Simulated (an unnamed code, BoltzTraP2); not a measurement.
**Strain and the band edges of RbLiH2 (invented, alpha-NaFeO2 type)**

What does a small strain do to the gap and valleys of RbLiH2 (invented, alpha-NaFeO2 type)? The cell was relaxed beforehand at this level; its volume lies 2.1 % under that of the starting entry.

Calculated with the unnamed code; DFT PBEsol, scalar-relativistic, plane waves, PAW.

## Step 1: Starting point

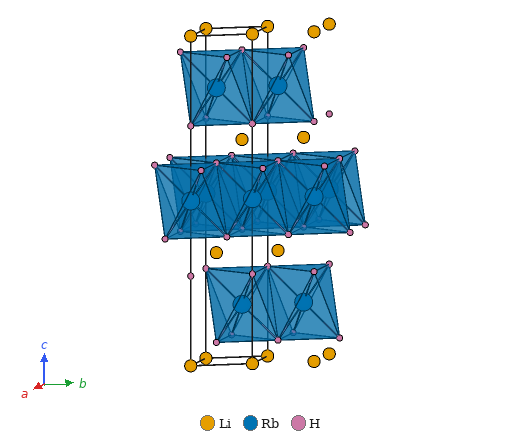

The starting structure, seen slightly off an axis (lithium orange, rubidium blue, hydrogen pink). 1×2×1 cells are drawn. This picture shows the conventional cell, with its axes. Bonds to atoms that aren't drawn are left out. Some periodic images of atoms are drawn too.

Coordinates:

```cif
data_structure
_symmetry_space_group_name_H-M 'P 1'
_symmetry_Int_Tables_number 1
_cell_length_a 6.3665
_cell_length_b 6.3665
_cell_length_c 6.3665
_cell_angle_alpha 31.936
_cell_angle_beta 31.936
_cell_angle_gamma 31.936
_cell_volume 64.15
loop_
_atom_site_label
_atom_site_type_symbol
_atom_site_fract_x
_atom_site_fract_y
_atom_site_fract_z
_atom_site_occupancy
Li1 Li 0.00000 0.00000 0.00000 1
Rb2 Rb 0.50000 0.50000 0.50000 1
H3 H 0.27218 0.27218 0.27218 1
H4 H 0.72782 0.72782 0.72782 1
```

## Step 2: Tight relaxation

The runs that follow take small differences, which need a base closer to rest than an ordinary relaxation gives.

Input file input.yaml:

```yaml
crystal:
  lattice:
    - [1.7514397948, 1.0111944086, 6.036774417]
    - [-1.7514397948, 1.0111944086, 6.036774417]
    - [0.0, -2.0223883025, 6.0367745032]
  atoms:
    - { symbol: Li, position: [1.0, 0.0, 0.0] }
    - { symbol: Rb, position: [0.5, 0.5, 0.5] }
    - { symbol: H, position: [0.2721795053, 0.2721795053, 0.2721795053] }
    - { symbol: H, position: [0.7278204947, 0.7278204947, 0.7278204947] }
kpoints:
  mp_grid: { grid: [9, 9, 9] }
hamiltonian:
  xc: pbesol
scf:
  occupations: { method: fixed }
output:
  forces: true
  stress: true
  eigenvalues: true
relax:
  adjacent_minimum: "off"
  f_tol: 0.001
  max_steps: 60
  cell: { stress_tol: 0.01 }
```

On the command line:

```bash
> dft run input.yaml --threads 2 --pin off --max-ram 5120MiB --backend cpu --events-out ev --progress --plain --runs-dir out
```

Numbers of over 12 decimals in the logs are rounded to 6 here.

The log of the run:

```text
[...]
cell:  # Å, volume = 64.1484 Å³
    - [1.751440, 1.011194, 6.036774]
    - [-1.751440, 1.011194, 6.036774]
    - [0.0, -2.022388, 6.036775]
  atoms:
    - { symbol: Li, position: [1.000000, 5.551115123125783e-17, 0.0] }
    - { symbol: Rb, position: [0.5, 0.5, 0.5] }
    - { symbol: H, position: [0.2721795053, 0.2721795053, 0.272180] }
    - { symbol: H, position: [0.7278204947, 0.7278204947, 0.7278204947] }
[key lines of the parts left out:]
SCF converged after 6 iterations
Free energy (F): -3451.715611 eV
Fermi energy:    2.654066 eV
P = ⅓ Tr σ = -0.0047 GPa (-0.047 kbar)
```

Run time: 1.5 s. Hardware: 2 threads of AMD EPYC 9R45, shared host; peak memory 0.42 GiB; 2.8 s of CPU time.

Little changed from the start: no atom moved by 0.005 Å and no cell edge by 0.1 %.

This step gave:

* free energy: -3451.7156 eV
* pressure: -0.004723 GPa
* energy per atom: -862.9289 eV
* volume per atom: 16.04 Å³
* VBM k: 0.1111, 0.1111, -0.4444
* CBM k: 0, 0, 0
* gap on the ground-state mesh: 2.504 eV
* direct gap on the ground-state mesh: 2.668 eV

## Step 3: Effective masses

The curvature is taken from levels at small steps around each extremum, in 13 directions and at two step lengths.

input.yaml, the sections that differ from step 2:

```yaml
scf:
  occupations: { method: gaussian, width: 0.01 }
  n_extra_bands: 10
output:
  eigenvalues: true
  eigenstates:
    kpoints:
      - [0.0, -0.5, -0.5]
      - [0.002230002, -0.502230002, -0.5]
      - [0.001287493, -0.498712507, -0.502574985]
      - [0.00768626, -0.49231374, -0.49231374]
      - [0.002487245, -0.500666455, -0.501820789]
      - [0.000666455, -0.502487245, -0.498179211]
      - [0.007011856, -0.496141843, -0.494564993]
      - [-0.003858157, -0.507011856, -0.505435007]
      [... 257 more points cut here ...]
checkpoint:
  read: start.run
  write: ck
  compress: false
  write_wavefunctions: false
  write_every: 100000
# crystal, kpoints, hamiltonian: as in step 2
# relax: removed
```

The log of the run:

```text
Warning: checkpoint.read: basis.xc_grid differs: saved 2, current 1 (points along each axis for each point of the dense box; where the key is left out runs that use forces, runs that use the stress, dielectric runs by a finite field, finite-displacement phonons, runs of phonons.displacement_patterns under a GGA or a meta-GGA, phonons by method: dfpt, dielectric runs by the response, runs on support functions, runs on [...]
[...]
--- Band table (eV; the first three rows and the last of 85) ---
  k-point 0: bands = [... 3 lower, -7.4725, -7.4725, -0.7794, 2.1946, 5.1578, 9.6137, 9.6137, 11.6650, ... 6 higher]
  k-point 1: bands = [... 3 lower, -7.7045, -7.5179, -0.5789, 2.1799, 5.5503, 8.7786, 9.9687, 11.2930, ... 6 higher]
  k-point 2: bands = [... 3 lower, -8.0771, -7.6301, -0.0704, 2.1693, 6.3049, 7.8344, 9.6404, 10.6999, ... 6 higher]
  k-point 84: bands = [... 3 lower, -7.7040, -7.5181, 0.2357, 0.9404, 6.5771, 8.7552, 9.9134, 9.9240, ... 6 higher]
[key lines of the parts left out:]
SCF converged after 3 iterations
Free energy (F): -3451.715623 eV
Fermi energy:    3.905971 eV
```

Run time: 1.9 s. Hardware: 2 threads; peak memory 0.45 GiB.

This step gave:

| Item | Value |
| --- | --- |
| gap | 2.478 eV |
| least direct gap at the extrema | 2.619 eV |

Principal masses from central differences at 0.008 and 0.03 1/Å; none where several bands meet, where no mass tensor could be fitted or where the gap at the point is too small for a parabola. Band extrema:

```csv
band,point,k1,k2,k3,valleys in the zone,degeneracy,E - E_VBM (eV),direct gap there (eV),m1 (m_e),m2 (m_e),m3 (m_e),DOS mass of one valley (m_e),conductivity mass (m_e),non-parabolicity (1/eV)
conduction,F,0,-0.5,-0.5,3,1,2.478,3.373,0.398,0.478,4.62,0.958,0.622,-
conduction,Γ,0,0,0,1,1,2.493,2.963,0.349,0.502,0.502,0.445,0.438,-
conduction,L,0,0,-0.5,3,1,2.619,2.619,-,-,-,-,-,-
valence,L,0,0,-0.5,3,1,0,2.619,-,-,-,-,-,-
valence,"(0.05,0.05,0.53)",0.0524,0.0524,-0.4715,6,1,-3.00e-4,2.623,0.35,2.28,7.25,1.8,0.873,-
```

The refined gap is 2.478 eV, 26 meV under the value on the ground-state mesh, which misses an extremum.

## Step 4: Strained cell: uniform, +0.5 %

Uniform scaling of the cell gives the volume potentials and the stiffness against it.

The cell differs from the one that the last finished run ended in (a 6.367 → 6.398 Å, b 6.367 → 6.398 Å, c 6.367 → 6.398 Å).

Input file input.yaml:

```yaml
crystal:
  lattice:
    - [1.7601969938, 1.0162503806, 6.0669582891]
    - [-1.7601969938, 1.0162503806, 6.0669582891]
    - [0.0, -2.032500244, 6.0669583757]
  atoms:
    - { symbol: Li, position: [1.0, 0.0, 0.0] }
    - { symbol: Rb, position: [0.5, 0.5, 0.5] }
    - { symbol: H, position: [0.2721795053, 0.2721795053, 0.2721795053] }
    - { symbol: H, position: [0.7278204947, 0.7278204947, 0.7278204947] }
kpoints:
  mp_grid: { grid: [6, 6, 6] }
hamiltonian:
  xc: pbesol
scf:
  occupations: { method: gaussian, width: 0.01 }
  n_extra_bands: 7
output:
  forces: true
  stress: true
  eigenvalues: true
  eigenstates:
    kpoints:
      - [0.0, 0.5, 0.5]
      - [0.5, 0.0, 0.5]
      - [0.5, 0.5, 0.0]
      - [0.0, 0.0, 0.0]
      - [0.0, 0.0, 0.5]
      - [0.0, 0.5, 0.0]
      - [0.5, 0.0, 0.0]
      - [0.0, 0.0, 0.5]
      - [0.0, 0.5, 0.0]
      - [0.5, 0.0, 0.0]
  write_potential: true
  volumetric_format: npy
relax:
  adjacent_minimum: "off"
  f_tol: 0.002
  max_steps: 30
```

The log of the run:

```text
[...]
--- Relaxed structure (3 steps of the walk, 2 accepted, 0 SCFs on fresh bases) ---
  F+E_penalty+E_count = -3451.71469699 eV   max|allowed force component| = 1.058e-5 eV/Å
  atoms:
    - { symbol: Li, position: [1.0, 5.551115123125783e-17, 0.0] }
    - { symbol: Rb, position: [0.5, 0.5, 0.500000] }
    - { symbol: H, position: [0.271904, 0.271904, 0.271904] }
    - { symbol: H, position: [0.728096, 0.728096, 0.728096] }
[key lines of the parts left out:]
SCF converged after 5 iterations
Free energy (F): -3451.714697 eV
Fermi energy:    3.802518 eV
P = ⅓ Tr σ = -0.2701 GPa (-2.701 kbar)
```

The job ended after 1.2 s (2 threads; peak memory 0.4 GiB; 2.2 s of CPU time).

Step by step:

```csv
step,energy less that of the first step (eV),largest force component (eV/Å)
1,0.0000,0.0134
2,0.0000,0.0144
3,-0.0001,0.0000
```

Relaxation step 2 was tried and not accepted.

The run keeps the 12 symmetry operations that it works with, so distortions that break them were not tested.

The relaxed structure:

```xyz
4
Lattice="1.7602 1.0163 6.0670 -1.7602 1.0163 6.0670 0.0000 -2.0325 6.0670" Properties=species:S:1:pos:R:3 pbc="T T T"
Li    1.7602    1.0163    6.0670
Rb    0.0000    0.0000    9.1004
H     0.0000    0.0000    4.9489
H     0.0000    0.0000   13.2520
```

From the run's Fermi level; bands 1 to 7 are filled. Levels at the listed points:

```csv
k1,k2,k3,band 5 (eV),band 6 (eV),band 7 (eV),band 8 (eV),band 9 (eV),band 10 (eV)
0,0.5,0.5,-11.73,-2.26,-2.118,1.247,3.563,4.178
0.5,0,0.5,-11.73,-2.26,-2.118,1.247,3.563,4.178
0.5,0.5,0,-11.73,-2.26,-2.118,1.247,3.563,4.178
0,0,0,-11.39,-4.644,-1.722,1.247,5.698,5.698
0,0,0.5,-11.72,-2.942,-1.247,1.396,2.744,3.866
0,0.5,0,-11.72,-2.942,-1.247,1.396,2.744,3.866
0.5,0,0,-11.72,-2.942,-1.247,1.396,2.744,3.866
0,0,0.5,-11.72,-2.942,-1.247,1.396,2.744,3.866
0,0.5,0,-11.72,-2.942,-1.247,1.396,2.744,3.866
0.5,0,0,-11.72,-2.942,-1.247,1.396,2.744,3.866
```

The pressure is -0.27 GPa.

From the first step to the last the energy fell by 0.000 eV, and the largest move was 0.005 Å (H4 and 1 other atom alike).

## Step 5: Strained cell: uniform, -0.5 %

The opposite sign, so that central differences cancel the even orders.

The cell differs from the one that the last finished run ended in (a 6.398 → 6.335 Å, b 6.398 → 6.335 Å, c 6.398 → 6.335 Å).

Changes to input.yaml since step 4:

```diff
@@ -2,5 +2,5 @@
   lattice:
-    - [1.7601969938, 1.0162503806, 6.0669582891]
-    - [-1.7601969938, 1.0162503806, 6.0669582891]
-    - [0.0, -2.032500244, 6.0669583757]
+    - [1.7426825959, 1.0061384365, 6.0065905449]
+    - [-1.7426825959, 1.0061384365, 6.0065905449]
+    - [0.0, -2.012276361, 6.0065906307]
   atoms:
```

The log of the run:

```text
[...]
Crystal: 4 atoms, lattice volume = 63.191 Å³
Basis set: ecut = 420 eV, 1239 PW (Γ), FFT grids on a1−a2, a2, −a2+a3, exchange–correlation on 48×90×48 points (8 copies of the dense FFT grid, shifted against one another)
Bands: 14, of which v1, the nominal top of the filled ones, is band 7 counted from 1 (6 counted from 0)
Symmetry: 12 space group operations
[...]
--- Relaxed structure (3 steps of the walk, 2 accepted, 0 SCFs on fresh bases) ---
  F+E_penalty+E_count = -3451.71473326 eV   max|allowed force component| = 3.146e-5 eV/Å
  atoms:
    - { symbol: Li, position: [1.0, 0.0, 0.0] }
    - { symbol: Rb, position: [0.500000, 0.500000, 0.500000] }
    - { symbol: H, position: [0.272463, 0.272463, 0.272463] }
    - { symbol: H, position: [0.727537, 0.727537, 0.727537] }
[key lines of the parts left out:]
SCF converged after 5 iterations
Free energy (F): -3451.714733 eV
Fermi energy:    4.006234 eV
P = ⅓ Tr σ = 0.2775 GPa (2.775 kbar)
```

Run time: 1.2 s. Hardware: 2 threads; peak memory 0.39 GiB; 2.2 s of CPU time.

The steps of the relaxation:

```csv
step,energy less that of the first step (eV),largest force component (eV/Å)
1,0.0000,0.0142
2,0.0000,0.0165
3,-0.0001,0.0000
```

Relaxation step 2 was tried and not accepted.

The run keeps the 12 symmetry operations that it works with, so distortions that break them were not tested.

The relaxed structure:

```xyz
4
Lattice="1.7427 1.0061 6.0066 -1.7427 1.0061 6.0066 0.0000 -2.0123 6.0066" Properties=species:S:1:pos:R:3 pbc="T T T"
Li    1.7427    1.0061    6.0066
Rb    0.0000    0.0000    9.0099
H     0.0000    0.0000    4.9097
H     0.0000    0.0000   13.1100
```

From the run's Fermi level; bands 1 to 7 are filled. Levels at the listed points:

```csv
k1,k2,k3,band 5 (eV),band 6 (eV),band 7 (eV),band 8 (eV),band 9 (eV),band 10 (eV)
0,0.5,0.5,-11.74,-2.293,-2.151,1.23,3.65,4.195
0.5,0,0.5,-11.74,-2.293,-2.151,1.23,3.65,4.195
0.5,0.5,0,-11.74,-2.293,-2.151,1.23,3.65,4.195
0,0,0,-11.36,-4.722,-1.694,1.262,5.722,5.722
0,0,0.5,-11.73,-3.007,-1.23,1.363,2.722,3.97
0,0.5,0,-11.73,-3.007,-1.23,1.363,2.722,3.97
0.5,0,0,-11.73,-3.007,-1.23,1.363,2.722,3.97
0,0,0.5,-11.73,-3.007,-1.23,1.363,2.722,3.97
0,0.5,0,-11.73,-3.007,-1.23,1.363,2.722,3.97
0.5,0,0,-11.73,-3.007,-1.23,1.363,2.722,3.97
```

The pressure is 0.28 GPa.

From the first step to the last the energy fell by 0.000 eV, and the largest move was 0.005 Å (H4 and 1 other atom alike).

## Step 6: Strained cell: along x, +0.5 %

A stretch along x gives the potentials and stresses for that axis.

Changes to input.yaml since step 5:

```diff
@@ -2,5 +2,5 @@
   lattice:
-    - [1.7426825959, 1.0061384365, 6.0065905449]
-    - [-1.7426825959, 1.0061384365, 6.0065905449]
-    - [0.0, -2.012276361, 6.0065906307]
+    - [1.7601969938, 1.0111944086, 6.036774417]
+    - [-1.7601969938, 1.0111944086, 6.036774417]
+    - [0.0, -2.0223883025, 6.0367745032]
   atoms:
```

The log of the run:

```text
[...]
Crystal: 4 atoms, lattice volume = 64.469 Å³
Basis set: ecut = 420 eV, 1249 PW (Γ), FFT grids on a1−a2, a2, −a2+a3, exchange–correlation on 48×90×48 points (8 copies of the dense FFT grid, shifted against one another)
Bands: 14, of which v1, the nominal top of the filled ones, is band 7 counted from 1 (6 counted from 0)
Symmetry: 4 space group operations
[...]
--- Relaxed structure (4 steps of the walk, 4 accepted, 0 SCFs on fresh bases) ---
  F+E_penalty+E_count = -3451.71541895 eV   max|allowed force component| = 6.318e-5 eV/Å
  atoms:
    - { symbol: Li, position: [1.0, 0.0, 5.551115123125783e-17] }
    - { symbol: Rb, position: [0.5, 0.5, 0.5] }
    - { symbol: H, position: [0.270780, 0.270780, 0.274841] }
    - { symbol: H, position: [0.729220, 0.729220, 0.725159] }
[key lines of the parts left out:]
SCF converged after 4 iterations
Free energy (F): -3451.715419 eV
Fermi energy:    3.876763 eV
P = ⅓ Tr σ = -0.0864 GPa (-0.864 kbar)
```

Elapsed: 2.4 s, on 2 threads; peak memory 0.42 GiB.

Relaxation path:

```csv
step,energy less that of the first step (eV),largest force component (eV/Å)
1,0.0000,0.0087
2,-0.0001,0.0025
3,-0.0001,0.0024
4,-0.0001,0.0001
```

Forces are held to the 4 operations that the run works with; a distortion that breaks them can't arise in this run.

The relaxed structure:

```
Li Rb H
1.0
     1.76020    1.01119    6.03677
    -1.76020    1.01119    6.03677
     0.00000   -2.02239    6.03677
Li Rb H
1 1 2
Cartesian
  1.7602 1.0112 6.0368
  0.0000 0.0000 9.0552
  0.0000 -0.0082 4.9284
  0.0000 0.0082 13.1819
```

From the run's Fermi level; bands 1 to 7 are filled. Levels at the listed points:

```csv
k1,k2,k3,band 5 (eV),band 6 (eV),band 7 (eV),band 8 (eV),band 9 (eV),band 10 (eV)
0,0.5,0.5,-11.74,-2.281,-2.146,1.239,3.572,4.184
0.5,0,0.5,-11.74,-2.281,-2.146,1.239,3.572,4.184
0.5,0.5,0,-11.73,-2.28,-2.119,1.227,3.614,4.189
0,0,0,-11.38,-4.678,-1.71,1.251,5.658,5.74
0,0,0.5,-11.73,-2.973,-1.227,1.384,2.74,3.877
0,0.5,0,-11.73,-2.975,-1.261,1.378,2.737,3.902
0.5,0,0,-11.73,-2.975,-1.261,1.378,2.737,3.902
0,0,0.5,-11.73,-2.973,-1.227,1.384,2.74,3.877
0,0.5,0,-11.73,-2.975,-1.261,1.378,2.737,3.902
0.5,0,0,-11.73,-2.975,-1.261,1.378,2.737,3.902
```

## Step 7: Strained cell: along x, -0.5 %

The opposite sign, so that central differences cancel the even orders.

Changes to input.yaml since step 6:

```diff
@@ -2,4 +2,4 @@
   lattice:
-    - [1.7601969938, 1.0111944086, 6.036774417]
-    - [-1.7601969938, 1.0111944086, 6.036774417]
+    - [1.7426825959, 1.0111944086, 6.036774417]
+    - [-1.7426825959, 1.0111944086, 6.036774417]
     - [0.0, -2.0223883025, 6.0367745032]
```

The log of the run:

```text
[...]
Crystal: 4 atoms, lattice volume = 63.828 Å³
Basis set: ecut = 420 eV, 1245 PW (Γ), FFT grids on a1−a2, a2, −a2+a3, exchange–correlation on 48×90×48 points (8 copies of the dense FFT grid, shifted against one another)
Bands: 14, of which v1, the nominal top of the filled ones, is band 7 counted from 1 (6 counted from 0)
Symmetry: 4 space group operations
[...]
--- Relaxed structure (4 steps of the walk, 4 accepted, 0 SCFs on fresh bases) ---
  F+E_penalty+E_count = -3451.71543626 eV   max|allowed force component| = 1.206e-5 eV/Å
  atoms:
    - { symbol: Li, position: [1.0, 0.0, 5.551115123125783e-17] }
    - { symbol: Rb, position: [0.5, 0.5, 0.5] }
    - { symbol: H, position: [0.273536, 0.273536, 0.269616] }
    - { symbol: H, position: [0.726464, 0.726464, 0.730384] }
[key lines of the parts left out:]
SCF converged after 4 iterations
Free energy (F): -3451.715436 eV
Fermi energy:    3.941528 eV
P = ⅓ Tr σ = 0.0804 GPa (0.804 kbar)
```

The job ended after 2.4 s (2 threads; peak memory 0.43 GiB; 4.4 s of CPU time).

Step by step:

```csv
step,energy less that of the first step (eV),largest force component (eV/Å)
1,0.0000,0.0087
2,-0.0001,0.0028
3,-0.0001,0.0022
4,-0.0001,0.0000
```

Forces are held to the 4 operations that the run works with; a distortion that breaks them can't arise in this run.

The relaxed structure:

```xyz
4
Lattice="1.7427 1.0112 6.0368 -1.7427 1.0112 6.0368 0.0000 -2.0224 6.0368" Properties=species:S:1:pos:R:3 pbc="T T T"
Li    1.7427    1.0112    6.0368
Rb    0.0000    0.0000    9.0552
H     0.0000    0.0079    4.9302
H     0.0000   -0.0079   13.1802
```

From the run's Fermi level; bands 1 to 7 are filled. Levels at the listed points:

```csv
k1,k2,k3,band 5 (eV),band 6 (eV),band 7 (eV),band 8 (eV),band 9 (eV),band 10 (eV)
0,0.5,0.5,-11.74,-2.283,-2.134,1.228,3.629,4.178
0.5,0,0.5,-11.74,-2.283,-2.134,1.228,3.629,4.178
0.5,0.5,0,-11.74,-2.284,-2.161,1.24,3.587,4.172
0,0,0,-11.37,-4.699,-1.718,1.246,5.668,5.752
0,0,0.5,-11.74,-2.988,-1.261,1.365,2.716,3.946
0,0.5,0,-11.74,-2.984,-1.228,1.37,2.719,3.922
0.5,0,0,-11.74,-2.984,-1.228,1.37,2.719,3.922
0,0,0.5,-11.74,-2.988,-1.261,1.365,2.716,3.946
0,0.5,0,-11.74,-2.984,-1.228,1.37,2.719,3.922
0.5,0,0,-11.74,-2.984,-1.228,1.37,2.719,3.922
```

## Step 8: Strained cell: along z, +0.5 %

A stretch along z gives the potentials and stresses for that axis.

The cell differs from the one that the last finished run ended in (a 6.364 → 6.395 Å, b 6.364 → 6.395 Å, c 6.367 → 6.395 Å).

Changes to input.yaml since step 7:

```diff
@@ -2,5 +2,5 @@
   lattice:
-    - [1.7426825959, 1.0111944086, 6.036774417]
-    - [-1.7426825959, 1.0111944086, 6.036774417]
-    - [0.0, -2.0223883025, 6.0367745032]
+    - [1.7514397948, 1.0111944086, 6.0669582891]
+    - [-1.7514397948, 1.0111944086, 6.0669582891]
+    - [0.0, -2.0223883025, 6.0669583757]
   atoms:
```

The log of the run:

```text
[...]
Crystal: 4 atoms, lattice volume = 64.469 Å³
Basis set: ecut = 420 eV, 1251 PW (Γ), FFT grids on a1−a2, a2, −a2+a3, exchange–correlation on 48×90×48 points (8 copies of the dense FFT grid, shifted against one another)
Bands: 14, of which v1, the nominal top of the filled ones, is band 7 counted from 1 (6 counted from 0)
Symmetry: 12 space group operations
[...]
--- Relaxed structure (3 steps of the walk, 2 accepted, 0 SCFs on fresh bases) ---
  F+E_penalty+E_count = -3451.71528533 eV   max|allowed force component| = 3.580e-6 eV/Å
  atoms:
    - { symbol: Li, position: [1.000000, 0.0, -5.551115123125783e-17] }
    - { symbol: Rb, position: [0.500000, 0.500000, 0.500000] }
    - { symbol: H, position: [0.272001, 0.272001, 0.272001] }
    - { symbol: H, position: [0.727999, 0.727999, 0.727999] }
[key lines of the parts left out:]
SCF converged after 5 iterations
Free energy (F): -3451.715285 eV
Fermi energy:    3.869058 eV
P = ⅓ Tr σ = -0.1102 GPa (-1.102 kbar)
```

It took 1.2 s on 2 threads; peak memory 0.4 GiB.

From the run's Fermi level; bands 1 to 7 are filled. Levels at the listed points:

```csv
k1,k2,k3,band 5 (eV),band 6 (eV),band 7 (eV),band 8 (eV),band 9 (eV),band 10 (eV)
0,0.5,0.5,-11.74,-2.265,-2.127,1.242,3.589,4.166
0.5,0,0.5,-11.74,-2.265,-2.127,1.242,3.589,4.166
0.5,0.5,0,-11.74,-2.265,-2.127,1.242,3.589,4.166
0,0,0,-11.39,-4.668,-1.733,1.239,5.706,5.706
0,0,0.5,-11.74,-2.955,-1.239,1.381,2.722,3.9
0,0.5,0,-11.74,-2.955,-1.239,1.381,2.722,3.9
0.5,0,0,-11.74,-2.955,-1.239,1.381,2.722,3.9
0,0,0.5,-11.74,-2.955,-1.239,1.381,2.722,3.9
0,0.5,0,-11.74,-2.955,-1.239,1.381,2.722,3.9
0.5,0,0,-11.74,-2.955,-1.239,1.381,2.722,3.9
```

(Continued in part 2 of 2.)

[Launcher and loader lines and one remark on files are left out of these logs.]

[Logs are printed without paths, hosts, clocks, repeated set-up lines and the standing remarks that a program may print on its own settings, such as how far it seeks lower states.]

[Hosts, paths, dates, database ids (printed as entryN), source tags and the programs' standing remarks are cut or masked in the printed files.]
